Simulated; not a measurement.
**SrB4 (built on the sites of a database entry of SrIn4): following an unstable mode**

Aim: this structure of SrB4 (built on the sites of a database entry of SrIn4) is to be tested for unstable modes, and one is followed downhill.

Main program and level: unnamed code; DFT PBEsol, scalar-relativistic, plane waves, PAW.

The structure was built from a prototype and need not be the compound's stable phase.

## Step 1: The structure

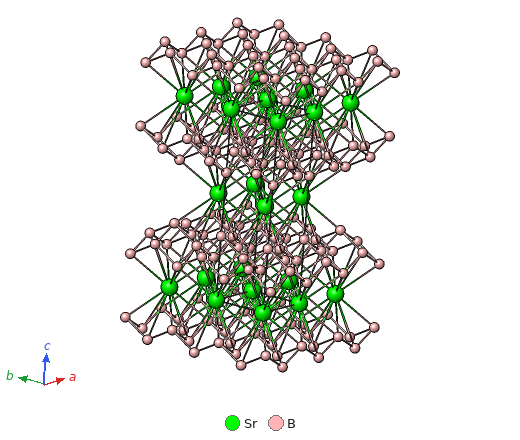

The starting structure, seen from a free direction (strontium green, boron pink). 2×2×1 cells are drawn. This picture shows the conventional cell, with its axes. Some periodic images of atoms are drawn too.

## Step 2: Phonons on a q mesh

The cell comes from relaxations at this level that are not shown. Stability and thermal properties need the whole zone. Linear response on a 2×2×2 q mesh gives force constants as far as a supercell of that size would.

input.yaml reads:

```yaml
crystal:
  lattice:
    - [-1.5728358157, 1.5728358157, 5.2610765084]
    - [1.5728358157, -1.5728358157, 5.2610765084]
    - [1.5728358157, 1.5728358157, -5.2610765084]
  atoms:
    - { symbol: Sr, position: [0.0, 0.0, 0.0] }
    - { symbol: B, position: [0.25, 0.75, 0.5] }
    - { symbol: B, position: [0.75, 0.25, 0.5] }
    - { symbol: B, position: [0.3339941831, 0.3339941831, 0.0] }
    - { symbol: B, position: [0.6660058169, 0.6660058169, 0.0] }
kpoints:
  mp_grid: { grid: [16, 16, 16] }
hamiltonian:
  xc: pbesol
scf:
  occupations: { method: methfessel_paxton, width: 0.2 }
output:
  eigenvalues: true
phonons:
  method: dfpt
  qmesh: [2, 2, 2]
  temperatures: { t_max: 1000, t_step: 50 }
  qpath:
    path:
      - [[0.0, 0.0, 0.0], [0.0, 0.0, 0.5], [0.25, 0.25, 0.25], [0.0, 0.5, 0.0], [0.0, 0.0, 0.0], [0.5, 0.5, -0.5], [0.27234383, 0.72765617, -0.27234383]]
      - [[-0.27234383, 0.27234383, 0.27234383], [0.0, 0.0, 0.0]]
      - [[0.0, 0.0, 0.5], [-0.04468765, 0.04468765, 0.5]]
      - [[0.5, 0.5, -0.04468765], [0.5, 0.5, -0.5]]
    npoints: 10
```

Command:

```sh
dft run input.yaml --threads 8 --pin off --max-ram 14336MiB --backend cpu --events-out ev --progress --plain --runs-dir out
```

Numbers of over 12 decimals in the logs are rounded to 6 here.

Output:

```text
Warning: phonons: the dynamical matrix that this run interpolates holds no multipole term above the dipole-dipole one, and a site of this crystal is no centre of inversion, so its interpolated transverse optical and acoustic branches and sound speeds can stay off near Gamma, and the density of states and the thermodynamics with them. What a run solves at a wave vector of phonons.qpoints, Gamma apart, where the deck admits one, is free of this, and under fd what a larger phonons.supercell samples
Engine: dft, aarch64-unknown-linux-gnu
Pseudopotentials: kind: paw
Pseudopotential: Sr, paw, valence charge 10, recommended cutoff 420 eV (normal), Sr.paw
Pseudopotential: B, paw, valence charge 3, recommended cutoff 420 eV (normal), B.paw
Functional definition: PBEsol
  exchange = pbesol_x
  correlation = pbesol_c
Crystal: 5 atoms, lattice volume = 52.060 Å³
Basis set: ecut = 420 eV, 1037 PW (Γ), exchange–correlation on 80×80×80 points (8 copies of the dense FFT grid, shifted against one another)
Bands: 16, of which v1, the nominal top of the filled ones, is band 11 counted from 1 (10 counted from 0)
Symmetry: 16 space group operations
k-points: 349 of 4096
Non-local potential: Sr, projectors of the file, l = 0: 3, l = 1: 2, l = 2: 2
Non-local potential: B, projectors of the file, l = 0: 2, l = 1: 2, l = 2: 1
PAW form: soft (Blöchl's): semilocal exchange-correlation on the pseudo side does not see the compensation charge
PAW frozen core: Sr, regenerated for the run's functional, and the local potential with it (the file was generated under x = pbe(κ = 0.804, μ = 0.219515), c = pbe(β = 0.066725))
PAW frozen core: B, regenerated for the run's functional, and the local potential with it (the file was generated under x = pbe(κ = 0.804, μ = 0.219515), c = pbe(β = 0.066725))
PAW one-centre angular grid: Sr, 110 points (default); XC on 64 Gauss nodes
PAW one-centre angular grid: B, 110 points (default); XC on 64 Gauss nodes
Initial density: superposition of atomic densities (neutral atoms: chi_scale 0, normalization atom), corrected by the library's trained network
Initial wavefunctions: pseudopotential atomic-orbital guess
Functional: x = pbesol(κ = 0.804, μ = 0.123457), c = pbesol(β = 0.046)
SCF iter   1: F=—  HF=-4101.566248 eV  |F-HF|=—  |Δ(HF+E_count)|=         —  Δρ=5.47e-3  dr2=1.52e-2  ethr=1.77e-3  ⟨swp⟩=7.1  Hψ=37408  notcnv=0
preconditioner: auto → Kerker (q_TF=auto, 2.363 Å⁻¹)  [metal: Δε(μ)=0.002 eV  Ē_g=12.641 eV  σ=0.200 eV  W_gap=0.01  n_scr=10 (ndim 8)  ℏωp=23.0 eV  f_vac=0.000  D(μ)=2.05/eV (n_scr^D=12)]
SCF iter   2: F=—  HF=-4101.564058 eV  |F-HF|=—  |Δ(HF+E_count)|=   2.19e-3  S|Δr|=    0.00e0  Δρ=3.13e-3  dr2=5.86e-3  ethr=6.91e-5  ⟨swp⟩=2.4  Hψ=11187  notcnv=0
SCF iter   3: F=—  HF=-4101.562783 eV  |F-HF|=—  |Δ(HF+E_count)|=   1.28e-3  S|Δr|=    0.00e0  Δρ=4.42e-4  dr2=7.84e-5  ethr=2.66e-5  ⟨swp⟩=2.5  Hψ=7882  notcnv=0
SCF iter   4: F=—  HF=-4101.562797 eV  |F-HF|=—  |Δ(HF+E_count)|=   1.43e-5  S|Δr|=    0.00e0  Δρ=1.67e-4  dr2=1.16e-5  ethr=3.57e-7  ⟨swp⟩=2.1  Hψ=7994  notcnv=0
SCF iter   5: F=—  HF=-4101.562798 eV  |F-HF|=—  |Δ(HF+E_count)|=   1.09e-6  S|Δr|=    0.00e0  Δρ=2.43e-5  dr2=3.04e-7  ethr=5.26e-8  ⟨swp⟩=2.6  Hψ=8958  notcnv=0
SCF iter   6: F=—  HF=-4101.562798 eV  |F-HF|=—  |Δ(HF+E_count)|=   5.04e-7  S|Δr|=    0.00e0  Δρ=6.02e-6  dr2=2.03e-8  ethr=1.38e-9  ⟨swp⟩=2.5  Hψ=9119  notcnv=0
SCF iter   7: F=—  HF=-4101.562798 eV  |F-HF|=—  |Δ(HF+E_count)|=   3.85e-9  S|Δr|=    0.00e0  Δρ=1.00e-6  dr2=8.02e-10  ethr=9.21e-11  ⟨swp⟩=2.7  Hψ=9340  notcnv=0
SCF iter   8: F=—  HF=-4101.562798 eV  |F-HF|=—  |Δ(HF+E_count)|=  8.19e-12  S|Δr|=    0.00e0  Δρ=2.35e-7  dr2=5.49e-11  ethr=3.64e-12  ⟨swp⟩=2.5  Hψ=9294  notcnv=0
SCF iter   9: F=-4101.562798 eV  HF=-4101.562798 eV  |F-HF|=7.28e-12  |Δ(HF+E_count)|=  9.09e-13  S|Δr|=    0.00e0  Δρ=6.47e-8  dr2=9.81e-12  ethr=1.00e-12  ⟨swp⟩=7.1  Hψ=27492  notcnv=0
the search or the solves at the SCF's close seem to have found levels that the self-consistency loop had missed (the run counts 1). By its estimate they hold under 1e-12 electrons; where the run keeps them, the occupations were computed again with them
SCF 1 converged in 9 iterations: F = -4101.562798 eV  dr2 = 9.81e-12
  greatest PAW one-centre occupation: 0.987 electrons in one spin orbital (limit 2), on the Sr atom at site 0 (counted from 0), in its partial waves of l = 0
Initial density: read from a saved state, or passed on in memory by an earlier SCF of this step, an earlier step, the calling program or the single point that the run made first
iter 1 solved again at ethr=2.45e-6 eV; its pass at ethr=3.10e-3 eV (dr2=5.40e-4 eV) is discarded
SCF iter   1: F=—  HF=-4101.562798 eV  |F-HF|=—  |Δ(HF+E_count)|=         —  Δρ=1.87e-6  dr2=1.05e-9  ethr=2.45e-6  ⟨swp⟩=3.3  Hψ=53178  notcnv=0
eigensolver tolerance schedule: the retry pair's looser diagonalisation over-reported the residual by 512821.12 of it (diagonalisation noise at an unbounded share of the residual, at the tolerance the schedule requests for it); recorded, not acted on — ethr = c·dr2/N_el stays at c = 1.0e-1
preconditioner: auto → Kerker (q_TF=auto, 2.363 Å⁻¹)  [metal: Δε(μ)=0.002 eV  Ē_g=12.649 eV  σ=0.200 eV  W_gap=0.01  n_scr=10 (ndim 8)  ℏωp=23.0 eV  f_vac=0.000  D(μ)=2.04/eV (n_scr^D=12)]
SCF iter   2: F=—  HF=-4101.562798 eV  |F-HF|=—  |Δ(HF+E_count)|=   2.42e-7  S|Δr|=    0.00e0  Δρ=8.62e-7  dr2=2.16e-10  ethr=4.78e-12  ⟨swp⟩=4.7  Hψ=17739  notcnv=0
SCF iter   3: F=—  HF=-4101.562798 eV  |F-HF|=—  |Δ(HF+E_count)|=  2.55e-11  S|Δr|=    0.00e0  Δρ=5.88e-7  dr2=9.77e-11  ethr=1.00e-12  ⟨swp⟩=1.0  Hψ=5584  notcnv=0
SCF iter   4: F=—  HF=-4101.562798 eV  |F-HF|=—  |Δ(HF+E_count)|=  2.18e-11  S|Δr|=    0.00e0  Δρ=2.80e-7  dr2=2.38e-11  ethr=1.00e-12  ⟨swp⟩=1.0  Hψ=5584  notcnv=0
SCF iter   5: F=-4101.562798 eV  HF=-4101.562798 eV  |F-HF|=2.73e-12  |Δ(HF+E_count)|=  5.46e-12  S|Δr|=    0.00e0  Δρ=1.48e-7  dr2=6.81e-12  ethr=1.00e-12  ⟨swp⟩=3.7  Hψ=18514  notcnv=0
SCF 2 converged in 5 iterations: F = -4101.562798 eV  dr2 = 6.81e-12
phonons: the bands overlap, so this run is a metal and interpolates without the dipole-dipole term. If the crystal is really an insulator or semiconductor, its LO-TO splitting is missing
NSCF: frozen V_eff on 349 k-points
WARN: eigensolver did not converge in 47 slots of this pass, the one above among them; of largest residual over every band (k=241): 1 band(s) unlocked (lowest unlocked band 15, counted from 0; max residual 8.30e-5 eV among the unlocked bands, 8.30e-5 eV over every band); of lowest unlocked band (k=8): band 15
NSCF: frozen V_eff on 621 k-points
DFPT response loops at q = (0, 0, 0) (fractional): preconditioner auto → Kerker (q_TF=auto, 2.363 Å⁻¹) (partly filled bands, converged f_vac=0.000); β = 1.00, the filter's whole step (`scf.mixing.beta` (0.50) is not read by the response loops under this deck's `scf.mixing.preconditioner`; to damp them name `kerker` or `kerker_dos`, under which they read `scf.mixing.beta`, and type it under 1.00, their step now; both keys bind the ground state too); Broyden in place of MSR1
NSCF: frozen V_eff on 2196 k-points
DFPT response loops at q = (0, 0, -0.5) (fractional): mixed as the last ones told, above
NSCF: frozen V_eff on 2196 k-points
DFPT response loops at q = (0, -0.5, 0) (fractional): mixed as the last ones told, above
NSCF: frozen V_eff on 1242 k-points
DFPT response loops at q = (-0.5, -0.5, -0.5) (fractional): mixed as the last ones told, above
SCF converged after 9 iterations
Stability not checked: this state was not tested for a lower state beside it, because cold or Methfessel-Paxton smearing, or corrected tetrahedra, fill the levels in a way that the test cannot read (fill_not_monotonic; see scf.lower_state_search)
Free energy (F): -4101.562798 eV
Harris-Foulkes:  -4101.562798 eV  (|F-HF|=7.28e-12)
Internal energy: -4101.561867 eV  (E = F + TS)
E sigma→0 (E₀):  -4101.562565 eV
Entropy (-TS):   -0.000930 eV (-0.186 meV/atom)
Fermi energy:    11.236916 eV
--- Per-component energies (eV) ---
  E_band       = -2.358244
  E_kinetic    = 441.971197
  E_local      = -563.998318  (includes V_loc(G=0)·N_el)
  E_nonlocal   = 248.815184
  E_hartree    = 119.302770
  E_xc         = -300.927321
  E_vxc        = -315.827393  (∫ρ·V_xc dr)
  E_paw        = -2945.986565  (= ΣΔE_a)
  E_vpaw       = -51.924453  (= ΣTr[D̂ρ^β])
  E_aug_tail   = -0.000014  (compensation charges beyond the density's cutoff)
  E_ewald      = -1100.931991
  E_core_change = 0.193191  (= ΣΔE_core)
  E_smearing   = -0.000930  (= −TS)
  E_closure    = -0.000000  (closes the sum)
  Σ components = -4101.562798   (vs F -4101.562798, Δ=0.00e0)
--- Band table (eV; the first three rows and the last of 349) ---
  k-point 0: bands = [... 7 lower, 6.0054, 7.3542, 11.8692, 11.8718, 12.5150, 12.9726, 12.9726, 15.4009, ... 1 higher]
  k-point 1: bands = [... 7 lower, 5.8867, 7.5343, 11.4801, 12.2398, 12.5913, 12.7185, 13.3641, 15.5361, ... 1 higher]
  k-point 2: bands = [... 7 lower, 5.6767, 8.0071, 10.7789, 11.6044, 13.0638, 13.1954, 14.1425, 15.8621, ... 1 higher]
  k-point 348: bands = [... 7 lower, 6.1467, 10.2392, 10.8688, 10.9749, 12.0865, 12.5131, 12.5131, 14.2898, ... 1 higher]
--- Phonons (Γ-DFPT): 6 representative perturbations + reference (Σ response iterations 18) ---
  ASR residual: 2.099e-5 → 0.000e0 eV/Å²; symmetrization residual: 5.684e-7 eV/Å²
  ASR residual per site (eV/Å²): 2.10e-5 9.99e-6 9.99e-6 3.74e-6 3.74e-6
  Γ frequencies (cm⁻¹): -449.69 -449.69 0.00 0.00 0.00 212.24 230.80 230.80 254.97 596.42 634.60 667.47 667.47 747.59 747.59
--- Phonons (arbitrary-q DFPT): 4 irreducible q on the 2×2×2 mesh ---
  q = [0.0000, 0.0000, 0.0000] (star 1, of the zone-centre solve; hermiticity 9.99e-8, symmetrization 9.52e-15): -449.69 -449.69 -0.00 0.00 0.00 212.24 230.80 230.80 254.97 596.42 634.60 667.47 667.47 747.59 747.59
  q = [0.0000, 0.0000, -0.5000] (star 2, 6 solved perturbations in 5157 linear systems a pass and spin channel, the states on 1098 of 4096 k-point pairs; hermiticity 2.82e-7, symmetrization 1.11e-7): 61.18 149.11 160.39 180.59 182.64 406.72 414.17 555.18 557.32 569.86 571.20 602.74 625.00 684.60 687.96
  q = [0.0000, -0.5000, 0.0000] (star 4, 9 solved perturbations on 1098 of 4096 k-point pairs; hermiticity 1.54e-6, symmetrization 7.68e-7): -275.58 -244.91 66.17 118.12 154.20 254.25 283.94 329.07 353.55 582.85 599.94 672.03 687.54 688.27 694.79
  q = [-0.5000, -0.5000, -0.5000] (star 1, 6 solved perturbations in 2910 linear systems a pass and spin channel, the states on 621 of 4096 k-point pairs; hermiticity 1.03e-7, symmetrization 7.45e-14): -459.53 -459.53 128.45 128.48 128.48 190.74 194.47 194.47 265.86 578.78 662.74 662.74 687.17 749.06 749.06
  sum rule: each row above includes the acoustic sum rule's correction from the zone centre's row sums; it moved no ω² by more than (0.50 cm⁻¹)²
  mesh force constants: q→R imaginary residual 1.35e-17; ASR residual 2.099e-5 → 0.000e0 eV/Å²; symmetrization residual 7.105e-15 eV/Å²
  interpolated dispersion: 94 rows × 15 modes
  density of states and harmonic sums: on the 20×20×28 q-mesh, interpolated from the force constants of a 2×2×2 supercell (no non-analytic term)
  largest difference from the sums on the solved wave vectors: F 4.93e-2 eV, S 5.87e-5 and C_V 2.16e-5 eV/K
  zero-point energy: 0.344946 eV/cell   skipped modes (ω ≤ 0): 4670, of them read as no rigid motion or as one in doubt: 4667 (1.757e0 modes/cell left out, lowest -459.53 cm⁻¹)   left out of the sums: 1.17e-1 of the cell's modes: C_V's classical limit lies that fraction below 3 k_B per atom; for a crystal, a wire or a layer, F and S can be off by more, and a phonons.interpolated_qmesh denser along its periods is the remedy for the sampling
```

It took 6.2 min on 8 threads of Arm Neoverse V1, shared host; peak memory 2.5 GiB.

This step gave:

```
volume per atom                                         : 10.41 Å³
gap on the k-mesh                                       : 0 eV
sum-rule residual before enforcement                    : 2.10e-5 eV/Å²
lowest frequency on the path                            : -459.5 cm⁻¹
point group                                             : 4/mmm
highest frequency on the path or at a solved wavevector : 751.9 cm⁻¹
highest optical mode at the zone centre (no LO-TO term) : 747.6 cm⁻¹
lowest optical zone-centre mode                         : -449.7 cm⁻¹
lowest mode on the q mesh (acoustic modes at Γ apart)   : -459.5 cm⁻¹
```

Frequencies (cm⁻¹) solved at each irreducible wavevector; negative means imaginary. Frequencies by wavevector, by row:

```tsv
q in reciprocal lattice units	star	mode 1	mode 2	mode 3	mode 4	mode 13	mode 14	mode 15
0 0 0	1	-449.7	-449.7	0	0	667.5	747.6	747.6
0 0 -0.5	2	61.2	149.1	160.4	180.6	625	684.6	688
0 -0.5 0	4	-275.6	-244.9	66.2	118.1	687.5	688.3	694.8
-0.5 -0.5 -0.5	1	-459.5	-459.5	128.4	128.5	687.2	749.1	749.1
```

Interpolated from a 2×2×2 q mesh, rough between the solved points. The phonon branches at the labelled points (cm⁻¹):

```tsv
point	branch 1	branch 2	branch 3	branch 4	branch 12	branch 13	branch 14	branch 15
Γ	-450	-450	0	0	668	668	748	748
X	61	149	160	181	603	625	685	688
P	71	130	172	172	598	629	686	686
N	-276	-245	66	118	672	688	688	695
Γ	-450	-450	0	0	668	668	748	748
M	-460	-460	128	128	663	687	749	749
S	-290	-230	76	118	664	685	698	698
jump to S0	-290	-230	76	118	664	685	698	698
Γ	-450	-450	0	0	668	668	748	748
jump to X	61	149	160	181	603	625	685	688
R	57	129	172	180	603	632	688	688
jump to G′	57	129	172	180	603	632	688	688
M	-460	-460	128	128	663	687	749	749
```

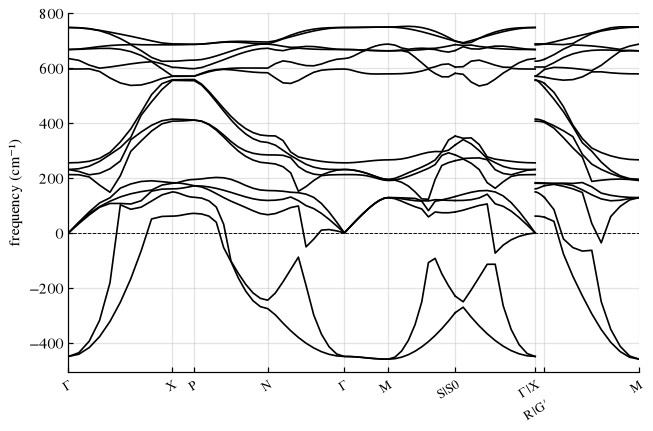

Phonon branches along the path.

Symmetry leaves 4 wavevectors to solve. The lowest mode among them, the acoustic zeros apart, lies at q = (-0.5, -0.5, -0.5) and is imaginary, 459.5i cm⁻¹, so the energy falls along it.

## Step 3: The mode frozen in, largest atomic shift 0 Å

The mode followed lies at Γ with frequency 449.7i cm⁻¹ and is 2-fold degenerate, one of the unstable modes though not the softest. At small amplitude the distorted cell has space group no. 2 by a symmetry search on the positions. The undistorted cell that holds it gives the zero of energy on the same k mesh.

input.yaml, the sections that differ from step 2:

```yaml
output:
  forces: true
  stress: true
  eigenvalues: true
# crystal, kpoints, hamiltonian, scf: as in step 2
# phonons: removed
```

Output:

```text
[...]
k-point 0: bands = [... 7 lower, 6.0054, 7.3543, 11.8692, 11.8718, 12.5150, 12.9726, 12.9726, 15.4009, ... 1 higher]
  k-point 1: bands = [... 7 lower, 5.8867, 7.5344, 11.4801, 12.2398, 12.5913, 12.7185, 13.3641, 15.5361, ... 1 higher]
  k-point 2: bands = [... 7 lower, 5.6767, 8.0072, 10.7789, 11.6044, 13.0638, 13.1954, 14.1425, 15.8621, ... 1 higher]
  k-point 348: bands = [... 7 lower, 6.1467, 10.2392, 10.8688, 10.9749, 12.0865, 12.5131, 12.5132, 14.2898, ... 1 higher]
[key lines of the parts left out:]
SCF converged after 6 iterations
Free energy (F): -4101.562798 eV
Fermi energy:    11.236937 eV
P = ⅓ Tr σ = 0.0014 GPa (0.014 kbar)
```

Elapsed: 2.5 s, on 8 threads; peak memory 0.54 GiB; 17 s of CPU time.

Numbers from this step:

```
pressure                         : 0.001444 GPa
energy from the undistorted cell : 0 meV/atom
```

The run ends at a pressure of 0.00 GPa, with forces up to 5.5e-4 eV/Å.

## Step 4: The mode frozen in, largest atomic shift 0.22 Å

The atoms are moved along the unstable eigenvector, the largest shift by 0.22 Å, with the cell fixed.

input.yaml, the sections that differ from step 3:

```yaml
crystal:
  lattice:
    - [-1.5728358157, 1.5728358157, 5.2610765084]
    - [1.5728358157, -1.5728358157, 5.2610765084]
    - [1.5728358157, 1.5728358157, -5.2610765084]
  atoms:
    - { symbol: Sr, position: [0.0, 0.0, 0.0] }
    - { symbol: B, position: [0.2490655631, 0.8199311269, 0.56899669] }
    - { symbol: B, position: [0.7509344369, 0.1800688731, 0.43100331] }
    - { symbol: B, position: [0.3347185861, 0.388206849, 0.0549370688] }
    - { symbol: B, position: [0.6652814139, 0.611793151, -0.0549370688] }
# kpoints, hamiltonian, scf, output: as in step 3
```

Output:

```text
[...]
Crystal: 5 atoms, lattice volume = 52.060 Å³
Basis set: ecut = 420 eV, 1037 PW (Γ), FFT grids on a1+a3, a2+a3, a3, exchange–correlation on 48×48×80 points (8 copies of the dense FFT grid, shifted against one another)
Bands: 16, of which v1, the nominal top of the filled ones, is band 11 counted from 1 (10 counted from 0)
Symmetry: 2 space group operations
[...]
k-point 0: bands = [... 7 lower, 6.4975, 7.3591, 10.0650, 11.9090, 12.3071, 13.4321, 14.8393, 15.3199, ... 1 higher]
  k-point 1: bands = [... 7 lower, 6.2657, 7.5128, 10.2347, 11.7702, 12.5942, 13.3987, 14.7798, 15.4645, ... 1 higher]
  k-point 2: bands = [... 7 lower, 5.8645, 7.9664, 10.2761, 11.2398, 13.1980, 13.6775, 14.8828, 15.4404, ... 1 higher]
  k-point 2051: bands = [... 7 lower, 6.7080, 9.4260, 10.3483, 10.8434, 11.4924, 12.8194, 13.6981, 14.4328, ... 1 higher]
[key lines of the parts left out:]
SCF converged after 6 iterations
Free energy (F): -4102.003358 eV
Fermi energy:    11.223226 eV
P = ⅓ Tr σ = -0.1742 GPa (-1.742 kbar)
```

Elapsed: 13 s, on 8 threads; peak memory 1.5 GiB; 1.7 min of CPU time.

Numbers from this step:

```
pressure                         : -0.1742 GPa
energy from the undistorted cell : -88.15 meV/atom
```

The energy, extrapolated to zero smearing, is -88.15 meV/atom against the undistorted cell.

The run ends at a pressure of -0.17 GPa, with forces up to 1.4 eV/Å.

## Step 5: Energy along the mode, all amplitudes (two of the runs are shown above)

An imaginary frequency means negative curvature, so the energy should fall and then rise again as anharmonic terms take over.

Numbers from this step:

* depth at the lowest point sampled: 88.15 meV/atom
* largest atomic shift at that point: 0.22 Å

Energy from the parent against largest atomic shift:

```tsv
largest atomic shift (Å)	energy from the parent (meV/atom)
0.000	0
0.040	-4.09
0.080	-17.6
0.140	-50.6
0.220	-88.2
0.320	-85.1
0.450	42.4
```

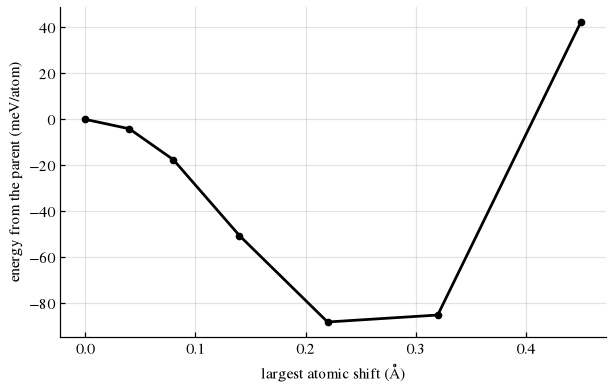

Energy from the parent against largest atomic shift.

Displacement at unit largest shift by atom:

```tsv
atom	x (Å)	y (Å)	z (Å)	size
Sr1	0.00	0.00	0.00	0.00
B2	1.00	-0.01	0.00	1.00
B3	-1.00	0.01	0.00	1.00
B4	0.78	0.01	0.00	0.78
B5	-0.78	-0.01	0.00	0.78
```

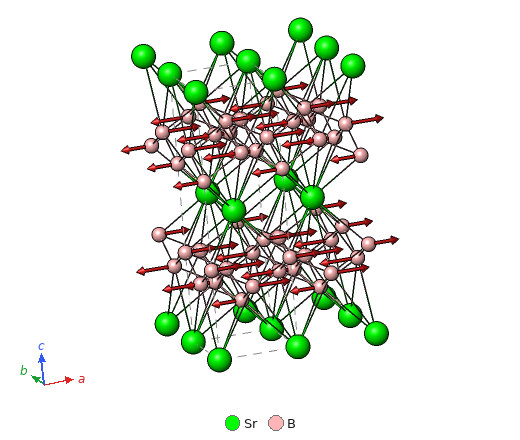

Displacement at unit largest shift as arrows, the longest 1.00 Å. 2×2×1 conventional cells are drawn. Some periodic images of atoms are drawn too.

The lowest of the steps tried is at 0.22 Å, 88.2 meV/atom below the parent; the bottom of the well need not coincide with a step.

(Continued in part 2 of 3.)

[Logs are printed without paths, hosts, clocks, repeated set-up lines and the standing remarks that a program may print on its own settings, such as how far it seeks lower states.]

[Hosts, paths, dates, database ids (printed as entryN), source tags and the programs' standing remarks are cut or masked in the printed files.]
